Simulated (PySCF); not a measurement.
# C₂H₉NSSi: core binding energies at several levels of theory, part 2 of 4

PySCF 2.14.0. Atoms count from 0.

## 5. X-ray photoelectron lines: PBE0, X2C

Job settings and geometry (Å):

```
{"job": {"kind": "xps", "xc": "PBE0"}, "charge": 0, "multiplicity": 1}
C      1.816000    -0.574103     0.572142
N      0.832876    -0.247806    -0.432464
Si     0.111718     1.298543    -0.696281
S     -1.927072     1.056618    -1.295088
C     -2.534998     0.022484     0.077650
H      2.853807    -0.591298     0.188987
H      1.615231    -1.555411     1.035528
H      1.783775     0.173820     1.379540
H      0.738221    -0.941665    -1.166614
H      0.280944     2.024791     0.600512
H      0.673129     2.132172    -1.805720
H     -2.781850     0.636467     0.955302
H     -1.781053    -0.729168     0.350069
H     -3.443500    -0.486315    -0.271052
```

Level: delta-SCF UKS PBE0, pcX-2 on the ionised atom, pcseg-1 elsewhere, spin-free X2C.

What it wrote:

```text
ground state, core basis on atom 0 (C), 154 functions
  cycle   1  E = -825.18803712  |g| = 3.45e-01
  cycle   2  E = -825.17740442  |g| = 4.16e-01
  cycle   3  E = -825.21858940  |g| = 5.83e-02
  cycle   4  E = -825.21929352  |g| = 2.18e-02
  cycle   5  E = -825.21942349  |g| = 4.50e-03
  cycle   6  E = -825.21942963  |g| = 7.59e-04
  cycle   7  E = -825.21942955  |g| = 2.41e-04
  E(ground) = -825.21912468 Eh
hole in C 1s of atom 0
  cycle   1  E = -813.96939068  |g| = 1.51e+00
  cycle   2  E = -812.58694627  |g| = 2.10e+00
  cycle   3  E = -814.35764075  |g| = 5.24e-01
  cycle   4  E = -814.47696522  |g| = 2.90e-01
  cycle   5  E = -814.51394905  |g| = 6.62e-02
  cycle   6  E = -814.51576474  |g| = 1.75e-02
  cycle   7  E = -814.51593209  |g| = 4.15e-03
  cycle   8  E = -814.51594688  |g| = 1.90e-03
  cycle   9  E = -814.51594797  |g| = 7.20e-04
  cycle  10  E = -814.51594877  |g| = 1.94e-04
  E(ion) = -814.51570331 Eh   <S^2> = 0.7635   hole on atom = 1.000   binding energy = 291.255 eV
ground state, core basis on atom 1 (N), 154 functions
  cycle   1  E = -825.23299813  |g| = 7.33e-02
  cycle   2  E = -825.23293811  |g| = 2.60e-02
  cycle   3  E = -825.23290503  |g| = 2.92e-02
  cycle   4  E = -825.23307972  |g| = 1.82e-03
  cycle   5  E = -825.23307978  |g| = 2.06e-04
  E(ground) = -825.23285768 Eh
hole in N 1s of atom 1
  cycle   1  E = -809.68027329  |g| = 1.88e+00
  cycle   2  E = -809.14875073  |g| = 1.99e+00
  cycle   3  E = -810.34012778  |g| = 3.29e-01
  cycle   4  E = -810.37506768  |g| = 1.33e-01
  cycle   5  E = -810.38649079  |g| = 3.25e-02
  cycle   6  E = -810.38710675  |g| = 3.46e-03
  cycle   7  E = -810.38711548  |g| = 1.72e-03
  cycle   8  E = -810.38711776  |g| = 6.08e-04
  cycle   9  E = -810.38711764  |g| = 2.17e-04
  E(ion) = -810.38693728 Eh   <S^2> = 0.7608   hole on atom = 1.000   binding energy = 403.978 eV
ground state, core basis on atom 2 (Si), 165 functions
  cycle   1  E = -825.29081747  |g| = 2.10e-01
  cycle   2  E = -825.29078913  |g| = 4.36e-02
  cycle   3  E = -825.29070223  |g| = 4.40e-02
  cycle   4  E = -825.29110526  |g| = 7.16e-03
  cycle   5  E = -825.29111509  |g| = 1.07e-03
  cycle   6  E = -825.29111708  |g| = 1.12e-04
  E(ground) = -825.29097659 Eh
hole in Si 1s of atom 2
  cycle   1  E = -756.41786004  |g| = 4.39e+00
  cycle   2  E = -756.56826664  |g| = 2.04e+00
  cycle   3  E = -757.11976363  |g| = 7.76e-01
  cycle   4  E = -757.45465584  |g| = 2.64e-01
  cycle   5  E = -757.49844439  |g| = 4.88e-02
  cycle   6  E = -757.49974273  |g| = 1.58e-02
  cycle   7  E = -757.49988229  |g| = 4.39e-03
  cycle   8  E = -757.49989087  |g| = 1.55e-03
  cycle   9  E = -757.49989225  |g| = 4.51e-04
  E(ion) = -757.49975972 Eh   <S^2> = 0.7519   hole on atom = 1.000   binding energy = 1844.693 eV
hole in Si 2p of atom 2
  cycle   1  E = -821.03274273  |g| = 1.23e+00
  cycle   2  E = -820.89915426  |g| = 1.09e+00
  cycle   3  E = -821.31045497  |g| = 2.90e-01
  cycle   4  E = -821.36353006  |g| = 6.83e-02
  cycle   5  E = -821.36628543  |g| = 2.04e-02
  cycle   6  E = -821.36653034  |g| = 3.45e-03
  cycle   7  E = -821.36653730  |g| = 1.16e-03
  cycle   8  E = -821.36653752  |g| = 5.37e-04
  cycle   9  E = -821.36653848  |g| = 2.10e-04
  E(ion) = -821.36640549 Eh   <S^2> = 0.7525   hole on atom = 1.002   binding energy = 106.793 eV
  2p3/2 = 106.614 eV   2p1/2 = 107.232 eV
ground state, core basis on atom 3 (S), 165 functions
  cycle   1  E = -825.35594375  |g| = 2.77e-01
  cycle   2  E = -825.35603946  |g| = 3.17e-02
  cycle   3  E = -825.35604540  |g| = 2.49e-02
  cycle   4  E = -825.35616843  |g| = 5.95e-03
  cycle   5  E = -825.35617649  |g| = 1.30e-03
  cycle   6  E = -825.35617572  |g| = 1.09e-04
  E(ground) = -825.35613908 Eh
hole in S 1s of atom 3
  cycle   1  E = -733.23847211  |g| = 5.13e+00
  cycle   2  E = -732.98677625  |g| = 2.32e+00
  cycle   3  E = -733.28355951  |g| = 1.44e+00
  cycle   4  E = -734.42341768  |g| = 2.35e-01
  cycle   5  E = -734.44008858  |g| = 1.50e-01
  cycle   6  E = -734.45013794  |g| = 2.79e-02
  cycle   7  E = -734.45048459  |g| = 9.96e-03
  cycle   8  E = -734.45053367  |g| = 1.68e-03
  cycle   9  E = -734.45053465  |g| = 5.92e-04
  cycle  10  E = -734.45053480  |g| = 2.38e-04
  E(ion) = -734.45048707 Eh   <S^2> = 0.7516   hole on atom = 1.000   binding energy = 2473.669 eV
hole in S 2p of atom 3
  cycle   1  E = -818.72843654  |g| = 1.52e+00
  cycle   2  E = -818.68055724  |g| = 1.20e+00
  cycle   3  E = -819.12444134  |g| = 2.76e-01
  cycle   4  E = -819.15678943  |g| = 1.40e-01
  cycle   5  E = -819.16494850  |g| = 4.00e-02
  cycle   6  E = -819.16571997  |g| = 6.56e-03
  cycle   7  E = -819.16574189  |g| = 1.50e-03
  cycle   8  E = -819.16574340  |g| = 5.00e-04
  cycle   9  E = -819.16574307  |g| = 1.38e-04
  E(ion) = -819.16568684 Eh   <S^2> = 0.7522   hole on atom = 1.001   binding energy = 168.451 eV
  2p3/2 = 168.142 eV   2p1/2 = 169.367 eV
ground state, core basis on atom 4 (C), 154 functions
  cycle   1  E = -825.21996197  |g| = 5.80e-02
  cycle   2  E = -825.21995563  |g| = 1.50e-02
  cycle   3  E = -825.21994871  |g| = 1.58e-02
  cycle   4  E = -825.22001711  |g| = 1.21e-03
  cycle   5  E = -825.22001552  |g| = 1.41e-04
  E(ground) = -825.21973685 Eh
hole in C 1s of atom 4
  cycle   1  E = -813.97323942  |g| = 1.51e+00
  cycle   2  E = -813.31103291  |g| = 1.78e+00
  cycle   3  E = -814.48626399  |g| = 3.23e-01
  cycle   4  E = -814.52772770  |g| = 1.43e-01
  cycle   5  E = -814.53664530  |g| = 5.20e-02
  cycle   6  E = -814.53783568  |g| = 8.81e-03
  cycle   7  E = -814.53788960  |g| = 2.36e-03
  cycle   8  E = -814.53789792  |g| = 1.17e-03
  cycle   9  E = -814.53789937  |g| = 4.39e-04
  E(ion) = -814.53756742 Eh   <S^2> = 0.7661   hole on atom = 1.000   binding energy = 290.677 eV
```

Run time: 1.8 min. Hardware: 1 thread of Arm Neoverse N1, shared host; peak memory 0.82 GiB.

The holes in one table. −ε is the ground-state orbital energy:

```csv
hole,stands for,environment,ΔSCF (eV; 2p as the shell's mean),−ε (eV),⟨S²⟩
C1s on C0,C0,methyl carbon bonded to N,291.25,279.2,0.764
N1s on N1,N1,"nitrogen bonded to C, Si, H",403.98,391.3,0.761
Si1s on Si2,Si2,"silicon bonded to N, S, 2 H",1844.69,1807.1,0.752
Si2p on Si2,Si2,"silicon bonded to N, S, 2 H",106.82,99.9,0.753
S1s on S3,S3,"sulfur bonded to C, Si",2473.67,2429.3,0.752
S2p on S3,S3,"sulfur bonded to C, Si",168.55,161.0,0.752
C1s on C4,C4,methyl carbon bonded to S,290.68,279.1,0.766
```

With the spin-orbit splitting: Si2 2p3/2 106.61, 2p1/2 107.23 eV; S3 2p3/2 168.14, 2p1/2 169.37 eV. The table gives each 2p level as the mean over the whole 2p shell (two parts 2p3/2, one part 2p1/2), which differs a little from the single hole in the log.

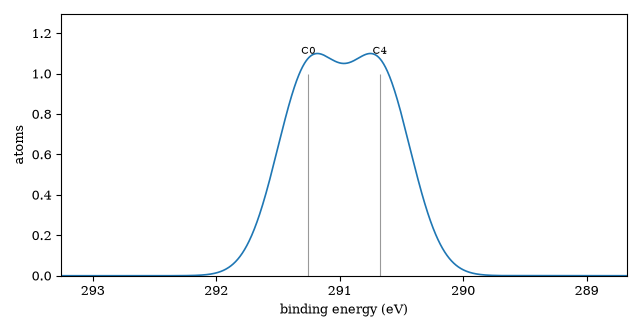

The C1s photoelectron lines, weighted by the number of atoms. Lines are broadened to a width of 0.60 eV (Gaussian).

## 6. X-ray photoelectron lines: PBE, X2C

Same as in step 5 but for these lines:

```diff
@@ -1,2 +1,2 @@
-{"job": {"kind": "xps", "xc": "PBE0"}, "charge": 0, "multiplicity": 1}
+{"job": {"kind": "xps", "xc": "PBE"}, "charge": 0, "multiplicity": 1}
 C      1.816000    -0.574103     0.572142
```

Level: delta-SCF UKS PBE, pcX-2 on the ionised atom, pcseg-1 elsewhere, spin-free X2C.

What it wrote:

```text
ground state, core basis on atom 0 (C), 154 functions
  cycle   1  E = -825.07753748  |g| = 4.96e-01
  cycle   2  E = -824.94975027  |g| = 8.78e-01
  cycle   3  E = -825.13853525  |g| = 1.32e-01
  cycle   4  E = -825.14282908  |g| = 4.34e-02
  cycle   5  E = -825.14327638  |g| = 1.20e-02
  cycle   6  E = -825.14331966  |g| = 3.54e-03
  cycle   7  E = -825.14332411  |g| = 1.02e-03
  cycle   8  E = -825.14332436  |g| = 2.26e-04
  E(ground) = -825.14295676 Eh
hole in C 1s of atom 0
  cycle   1  E = -813.90635310  |g| = 1.52e+00
  cycle   2  E = -810.63217681  |g| = 2.72e+00
  cycle   3  E = -813.95281441  |g| = 9.20e-01
  cycle   4  E = -814.35150877  |g| = 4.94e-01
  cycle   5  E = -814.44265118  |g| = 1.62e-01
  cycle   6  E = -814.45336425  |g| = 5.56e-02
  cycle   7  E = -814.45515784  |g| = 1.39e-02
  cycle   8  E = -814.45527835  |g| = 5.61e-03
  cycle   9  E = -814.45530033  |g| = 6.47e-04
  cycle  10  E = -814.45530014  |g| = 1.90e-04
  E(ion) = -814.45500521 Eh   <S^2> = 0.7610   hole on atom = 1.000   binding energy = 290.834 eV
ground state, core basis on atom 1 (N), 154 functions
  cycle   1  E = -825.15622322  |g| = 9.14e-02
  cycle   2  E = -825.15590405  |g| = 4.47e-02
  cycle   3  E = -825.15549607  |g| = 6.27e-02
  cycle   4  E = -825.15632836  |g| = 3.30e-03
  cycle   5  E = -825.15633231  |g| = 5.97e-04
  cycle   6  E = -825.15633089  |g| = 1.32e-04
  E(ground) = -825.15605329 Eh
hole in N 1s of atom 1
  cycle   1  E = -809.61394858  |g| = 1.89e+00
  cycle   2  E = -806.80081466  |g| = 2.85e+00
  cycle   3  E = -810.04281842  |g| = 6.41e-01
  cycle   4  E = -810.15015509  |g| = 4.89e-01
  cycle   5  E = -810.30964035  |g| = 1.40e-01
  cycle   6  E = -810.32178429  |g| = 3.33e-02
  cycle   7  E = -810.32247839  |g| = 1.18e-02
  cycle   8  E = -810.32256526  |g| = 2.76e-03
  cycle   9  E = -810.32256846  |g| = 1.20e-03
  cycle  10  E = -810.32257010  |g| = 2.24e-04
  E(ion) = -810.32234620 Eh   <S^2> = 0.7587   hole on atom = 1.000   binding energy = 403.646 eV
ground state, core basis on atom 2 (Si), 165 functions
  cycle   1  E = -825.21463985  |g| = 2.69e-01
  cycle   2  E = -825.21433180  |g| = 6.42e-02
  cycle   3  E = -825.21361063  |g| = 7.87e-02
  cycle   4  E = -825.21497765  |g| = 1.73e-02
  cycle   5  E = -825.21503734  |g| = 3.90e-03
  cycle   6  E = -825.21504241  |g| = 5.60e-04
  cycle   7  E = -825.21504432  |g| = 1.59e-04
  E(ground) = -825.21486874 Eh
hole in Si 1s of atom 2
  cycle   1  E = -756.37709666  |g| = 4.42e+00
  cycle   2  E = -755.48313059  |g| = 2.66e+00
  cycle   3  E = -756.31256087  |g| = 1.26e+00
  cycle   4  E = -757.29886410  |g| = 5.07e-01
  cycle   5  E = -757.44745579  |g| = 1.87e-01
  cycle   6  E = -757.46238268  |g| = 1.14e-01
  cycle   7  E = -757.46846546  |g| = 4.02e-02
  cycle   8  E = -757.46923137  |g| = 9.61e-03
  cycle   9  E = -757.46927898  |g| = 2.26e-03
  cycle  10  E = -757.46928190  |g| = 8.87e-04
  cycle  11  E = -757.46928207  |g| = 1.80e-04
  E(ion) = -757.46911762 Eh   <S^2> = 0.7514   hole on atom = 1.000   binding energy = 1843.456 eV
hole in Si 2p of atom 2
  cycle   1  E = -820.96779828  |g| = 1.24e+00
  cycle   2  E = -820.20087038  |g| = 1.59e+00
  cycle   3  E = -821.13078181  |g| = 4.89e-01
  cycle   4  E = -821.28798556  |g| = 1.61e-01
  cycle   5  E = -821.30266847  |g| = 6.66e-02
  cycle   6  E = -821.30497297  |g| = 2.98e-02
  cycle   7  E = -821.30540542  |g| = 6.14e-03
  cycle   8  E = -821.30542294  |g| = 2.16e-03
  cycle   9  E = -821.30542514  |g| = 6.21e-04
  cycle  10  E = -821.30542542  |g| = 1.54e-04
  E(ion) = -821.30526301 Eh   <S^2> = 0.7516   hole on atom = 1.002   binding energy = 106.386 eV
  2p3/2 = 106.209 eV   2p1/2 = 106.834 eV
ground state, core basis on atom 3 (S), 165 functions
  cycle   1  E = -825.28018541  |g| = 3.54e-01
  cycle   2  E = -825.28013292  |g| = 5.29e-02
  cycle   3  E = -825.27980988  |g| = 5.73e-02
  cycle   4  E = -825.28055636  |g| = 1.56e-02
  cycle   5  E = -825.28060398  |g| = 4.79e-03
  cycle   6  E = -825.28060822  |g| = 4.56e-04
  E(ground) = -825.28056352 Eh
hole in S 1s of atom 3
  cycle   1  E = -733.20324439  |g| = 5.17e+00
  cycle   2  E = -731.45704001  |g| = 2.85e+00
  cycle   3  E = -721.96990538  |g| = 3.61e+00
  cycle   4  E = -734.35332206  |g| = 3.82e-01
  cycle   5  E = -734.39171184  |g| = 2.49e-01
  cycle   6  E = -734.42185294  |g| = 6.66e-02
  cycle   7  E = -734.42400113  |g| = 2.31e-02
  cycle   8  E = -734.42423513  |g| = 1.05e-02
  cycle   9  E = -734.42429486  |g| = 1.63e-03
  cycle  10  E = -734.42429498  |g| = 6.54e-04
  cycle  11  E = -734.42429576  |g| = 2.36e-04
  E(ion) = -734.42423948 Eh   <S^2> = 0.7512   hole on atom = 1.000   binding energy = 2472.327 eV
hole in S 2p of atom 3
  cycle   1  E = -818.66467912  |g| = 1.53e+00
  cycle   2  E = -816.71493251  |g| = 1.97e+00
  cycle   3  E = -818.44765121  |g| = 1.08e+00
  cycle   4  E = -819.07322670  |g| = 2.00e-01
  cycle   5  E = -819.09391995  |g| = 1.47e-01
  cycle   6  E = -819.10458258  |g| = 3.42e-02
  cycle   7  E = -819.10510651  |g| = 1.12e-02
  cycle   8  E = -819.10517396  |g| = 1.62e-03
  cycle   9  E = -819.10517531  |g| = 4.02e-04
  E(ion) = -819.10510819 Eh   <S^2> = 0.7513   hole on atom = 1.001   binding energy = 168.043 eV
  2p3/2 = 167.753 eV   2p1/2 = 168.993 eV
ground state, core basis on atom 4 (C), 154 functions
  cycle   1  E = -825.14354949  |g| = 7.21e-02
  cycle   2  E = -825.14347935  |g| = 2.14e-02
  cycle   3  E = -825.14333369  |g| = 3.12e-02
  cycle   4  E = -825.14360457  |g| = 2.76e-03
  cycle   5  E = -825.14360417  |g| = 4.99e-04
  E(ground) = -825.14325789 Eh
hole in C 1s of atom 4
  cycle   1  E = -813.91037128  |g| = 1.52e+00
  cycle   2  E = -811.42993373  |g| = 2.44e+00
  cycle   3  E = -813.96817850  |g| = 9.29e-01
  cycle   4  E = -814.38901504  |g| = 4.30e-01
  cycle   5  E = -814.46419135  |g| = 1.62e-01
  cycle   6  E = -814.47420901  |g| = 6.41e-02
  cycle   7  E = -814.47644123  |g| = 8.34e-03
  cycle   8  E = -814.47648202  |g| = 2.59e-03
  cycle   9  E = -814.47648574  |g| = 6.07e-04
  cycle  10  E = -814.47648618  |g| = 2.97e-04
  E(ion) = -814.47607174 Eh   <S^2> = 0.7629   hole on atom = 1.000   binding energy = 290.269 eV
```

Wall time 55 s (1 thread of Arm Neoverse N1, shared host); peak memory 0.7 GiB.

The holes in one table. −ε is the ground-state orbital energy:

```csv
hole,stands for,environment,ΔSCF (eV; 2p as the shell's mean),−ε (eV),⟨S²⟩
C1s on C0,C0,methyl carbon bonded to N,290.83,269.9,0.761
N1s on N1,N1,"nitrogen bonded to C, Si, H",403.65,380.5,0.759
Si1s on Si2,Si2,"silicon bonded to N, S, 2 H",1843.46,1783.9,0.751
Si2p on Si2,Si2,"silicon bonded to N, S, 2 H",106.42,94.4,0.752
S1s on S3,S3,"sulfur bonded to C, Si",2472.33,2402.5,0.751
S2p on S3,S3,"sulfur bonded to C, Si",168.17,154.3,0.751
C1s on C4,C4,methyl carbon bonded to S,290.27,269.8,0.763
```

With the spin-orbit splitting: Si2 2p3/2 106.21, 2p1/2 106.83 eV; S3 2p3/2 167.75, 2p1/2 168.99 eV. The table gives each 2p level as the mean over the whole 2p shell (two parts 2p3/2, one part 2p1/2), which differs a little from the single hole in the log.

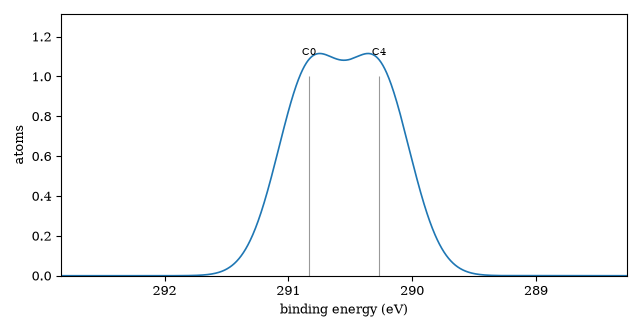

The C1s photoelectron lines, weighted by the number of atoms. Lines are broadened to a width of 0.60 eV (Gaussian).

## 7. Core-electron binding energies: HF, X2C

Same as in step 6 but for these lines:

```diff
@@ -1,2 +1,2 @@
-{"job": {"kind": "xps", "xc": "PBE"}, "charge": 0, "multiplicity": 1}
+{"job": {"kind": "xps", "xc": "HF"}, "charge": 0, "multiplicity": 1}
 C      1.816000    -0.574103     0.572142
```

With the program's defaults for keys left out, this is: delta-SCF UKS HF, pcX-2 on the ionised atom, pcseg-1 elsewhere, spin-free X2C.

What it wrote:

```text
ground state, core basis on atom 0 (C), 154 functions
  cycle   1  E = -823.37556321  |g| = 4.09e-01
  cycle   2  E = -823.43305879  |g| = 1.53e-01
  cycle   3  E = -823.43982312  |g| = 4.63e-02
  cycle   4  E = -823.44072206  |g| = 8.02e-03
  cycle   5  E = -823.44075337  |g| = 2.47e-03
  cycle   6  E = -823.44075766  |g| = 7.63e-04
  cycle   7  E = -823.44075811  |g| = 2.17e-04
  E(ground) = -823.44075811 Eh
hole in C 1s of atom 0
  cycle   1  E = -812.17464061  |g| = 1.49e+00
  cycle   2  E = -812.53225156  |g| = 7.49e-01
  cycle   3  E = -812.71416281  |g| = 1.06e-01
  cycle   4  E = -812.71895050  |g| = 2.42e-02
  cycle   5  E = -812.71954290  |g| = 1.62e-02
  cycle   6  E = -812.71998614  |g| = 9.21e-03
  cycle   7  E = -812.72020820  |g| = 2.82e-03
  cycle   8  E = -812.72022655  |g| = 7.44e-04
  cycle   9  E = -812.72022749  |g| = 2.30e-04
  E(ion) = -812.72022749 Eh   <S^2> = 0.7892   hole on atom = 1.000   binding energy = 291.720 eV
ground state, core basis on atom 1 (N), 154 functions
  cycle   1  E = -823.45649883  |g| = 3.23e-02
  cycle   2  E = -823.45660324  |g| = 5.97e-03
  cycle   3  E = -823.45660992  |g| = 3.19e-03
  cycle   4  E = -823.45661202  |g| = 3.81e-04
  E(ground) = -823.45661202 Eh
hole in N 1s of atom 1
  cycle   1  E = -807.90494795  |g| = 1.85e+00
  cycle   2  E = -808.31389267  |g| = 1.04e+00
  cycle   3  E = -808.60319013  |g| = 1.13e-01
  cycle   4  E = -808.60775474  |g| = 2.16e-02
  cycle   5  E = -808.60823949  |g| = 1.19e-02
  cycle   6  E = -808.60844668  |g| = 5.03e-03
  cycle   7  E = -808.60848958  |g| = 1.43e-03
  cycle   8  E = -808.60849280  |g| = 4.54e-04
  E(ion) = -808.60849280 Eh   <S^2> = 0.7759   hole on atom = 1.000   binding energy = 404.038 eV
ground state, core basis on atom 2 (Si), 165 functions
  cycle   1  E = -823.51538464  |g| = 7.56e-02
  cycle   2  E = -823.51566724  |g| = 1.34e-02
  cycle   3  E = -823.51569480  |g| = 6.50e-03
  cycle   4  E = -823.51570413  |g| = 9.19e-04
  cycle   5  E = -823.51570454  |g| = 3.01e-04
  E(ground) = -823.51570454 Eh
hole in Si 1s of atom 2
  cycle   1  E = -754.55154399  |g| = 4.32e+00
  cycle   2  E = -755.46572338  |g| = 1.04e+00
  cycle   3  E = -755.59582953  |g| = 1.37e-01
  cycle   4  E = -755.60384488  |g| = 3.90e-02
  cycle   5  E = -755.60474704  |g| = 7.60e-03
  cycle   6  E = -755.60482907  |g| = 3.84e-03
  cycle   7  E = -755.60485298  |g| = 1.89e-03
  cycle   8  E = -755.60486211  |g| = 8.27e-04
  cycle   9  E = -755.60486393  |g| = 4.63e-04
  E(ion) = -755.60486393 Eh   <S^2> = 0.7547   hole on atom = 1.000   binding energy = 1847.948 eV
hole in Si 2p of atom 2
  cycle   1  E = -819.26776019  |g| = 1.21e+00
  cycle   2  E = -819.53801711  |g| = 4.46e-01
  cycle   3  E = -819.59007716  |g| = 5.49e-02
  cycle   4  E = -819.59176131  |g| = 1.81e-02
  cycle   5  E = -819.59205244  |g| = 6.49e-03
  cycle   6  E = -819.59212482  |g| = 3.50e-03
  cycle   7  E = -819.59214766  |g| = 1.55e-03
  cycle   8  E = -819.59215291  |g| = 6.43e-04
  cycle   9  E = -819.59215381  |g| = 2.91e-04
  E(ion) = -819.59215381 Eh   <S^2> = 0.7582   hole on atom = 1.002   binding energy = 106.765 eV
  2p3/2 = 106.580 eV   2p1/2 = 107.175 eV
ground state, core basis on atom 3 (S), 165 functions
  cycle   1  E = -823.57882621  |g| = 9.92e-02
  cycle   2  E = -823.57906599  |g| = 9.21e-03
  cycle   3  E = -823.57908097  |g| = 2.87e-03
  cycle   4  E = -823.57908342  |g| = 9.66e-04
  cycle   5  E = -823.57908400  |g| = 3.73e-04
  E(ground) = -823.57908400 Eh
hole in S 1s of atom 3
  cycle   1  E = -731.35742542  |g| = 5.05e+00
  cycle   2  E = -732.39530850  |g| = 1.15e+00
  cycle   3  E = -732.53823732  |g| = 1.32e-01
  cycle   4  E = -732.54329151  |g| = 2.81e-02
  cycle   5  E = -732.54362535  |g| = 6.64e-03
  cycle   6  E = -732.54365832  |g| = 2.86e-03
  cycle   7  E = -732.54366915  |g| = 1.40e-03
  cycle   8  E = -732.54367335  |g| = 7.46e-04
  cycle   9  E = -732.54367471  |g| = 3.43e-04
  E(ion) = -732.54367471 Eh   <S^2> = 0.7540   hole on atom = 1.000   binding energy = 2477.200 eV
hole in S 2p of atom 3
  cycle   1  E = -816.96270038  |g| = 1.49e+00
  cycle   2  E = -817.32896744  |g| = 5.50e-01
  cycle   3  E = -817.39049384  |g| = 3.53e-02
  cycle   4  E = -817.39133718  |g| = 1.70e-02
  cycle   5  E = -817.39155841  |g| = 7.87e-03
  cycle   6  E = -817.39166109  |g| = 4.44e-03
  cycle   7  E = -817.39170952  |g| = 2.11e-03
  cycle   8  E = -817.39172226  |g| = 9.21e-04
  cycle   9  E = -817.39172419  |g| = 3.56e-04
  E(ion) = -817.39172419 Eh   <S^2> = 0.7654   hole on atom = 1.001   binding energy = 168.367 eV
  2p3/2 = 167.955 eV   2p1/2 = 169.139 eV
ground state, core basis on atom 4 (C), 154 functions
  cycle   1  E = -823.44208913  |g| = 2.44e-02
  cycle   2  E = -823.44215743  |g| = 4.45e-03
  cycle   3  E = -823.44216357  |g| = 1.81e-03
  cycle   4  E = -823.44216480  |g| = 5.20e-04
  cycle   5  E = -823.44216499  |g| = 1.41e-04
  E(ground) = -823.44216499 Eh
hole in C 1s of atom 4
  cycle   1  E = -812.18092080  |g| = 1.49e+00
  cycle   2  E = -812.50389343  |g| = 8.33e-01
  cycle   3  E = -812.73898840  |g| = 1.17e-01
  cycle   4  E = -812.74550806  |g| = 2.45e-02
  cycle   5  E = -812.74631220  |g| = 1.54e-02
  cycle   6  E = -812.74690887  |g| = 7.80e-03
  cycle   7  E = -812.74710559  |g| = 3.12e-03
  cycle   8  E = -812.74713477  |g| = 1.34e-03
  cycle   9  E = -812.74713978  |g| = 7.01e-04
  cycle  10  E = -812.74714135  |g| = 3.88e-04
  E(ion) = -812.74714135 Eh   <S^2> = 0.8012   hole on atom = 1.000   binding energy = 291.026 eV
```

It took 62 s on 1 thread of Arm Neoverse N1, shared host; peak memory 0.72 GiB.

The holes in one table. −ε is the ground-state orbital energy:

```csv
hole,stands for,environment,ΔSCF (eV; 2p as the shell's mean),−ε (eV),⟨S²⟩
C1s on C0,C0,methyl carbon bonded to N,291.72,306.6,0.789
N1s on N1,N1,"nitrogen bonded to C, Si, H",404.04,423.2,0.776
Si1s on Si2,Si2,"silicon bonded to N, S, 2 H",1847.95,1876.6,0.755
Si2p on Si2,Si2,"silicon bonded to N, S, 2 H",106.78,115.6,0.758
S1s on S3,S3,"sulfur bonded to C, Si",2477.20,2509.5,0.754
S2p on S3,S3,"sulfur bonded to C, Si",168.35,180.0,0.765
C1s on C4,C4,methyl carbon bonded to S,291.03,306.4,0.801
```

With the spin-orbit splitting: Si2 2p3/2 106.58, 2p1/2 107.17 eV; S3 2p3/2 167.96, 2p1/2 169.14 eV. The table gives each 2p level as the mean over the whole 2p shell (two parts 2p3/2, one part 2p1/2), which differs a little from the single hole in the log.

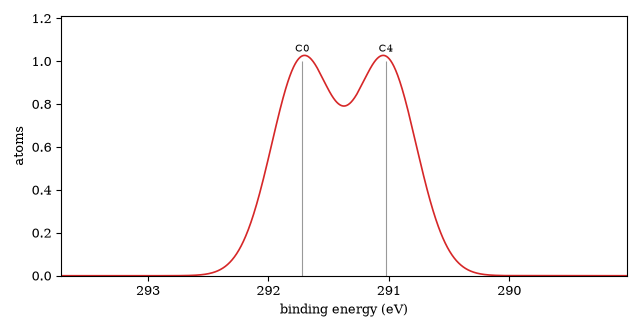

The C1s photoelectron lines, weighted by the number of atoms. Lines are broadened to a width of 0.60 eV (Gaussian).

[end of part 2 of 4]
